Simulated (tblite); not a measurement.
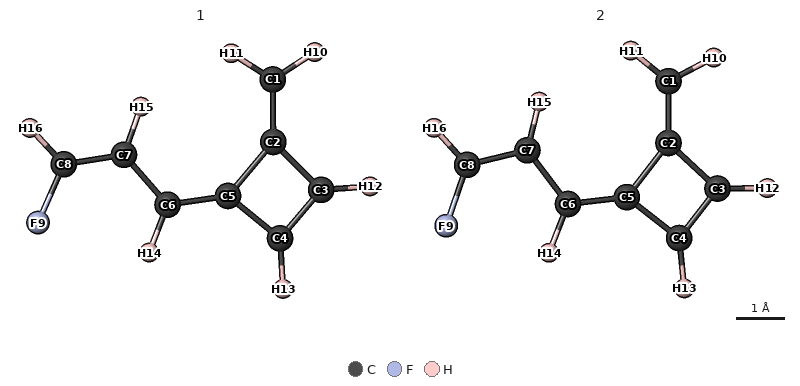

Two geometries of C₈H₇F, drawn at one scale. One is the start of a relaxation, the other its converged end. A ball-and-stick model, seen at a tilt.

The calculation used GFN2-xTB geometry optimisation, gas phase in tblite 0.8.0. 

> Which one is relaxed?

Structure 1 is the relaxed one. F9 moves most after the best rigid fit: 0.19 Å. Largest moves by element: F 0.19 Å, C 0.12 Å, H 0.12 Å. Some distances before and after: C2–C5 1.449 → 1.498 Å, C5–C6 1.298 → 1.336 Å, C1–H10 1.102 → 1.078 Å, C3–C4 1.332 → 1.353 Å. Among the angles between lasting bonds that change: C6–C7–H15 128.1° → 118.2°, C6–C7–C8 115.6° → 124.1°, F9–C8–H16 117.9° → 111.8°. Over 28 geometry steps the energy falls by 38.2 kJ/mol.

Timing: the GFN2-xTB geometry optimisation behind this (16 atoms in its input) took 0.14 s on one thread of Arm Neoverse V2, with a peak memory of 0.18 GiB. The host was shared with other jobs.
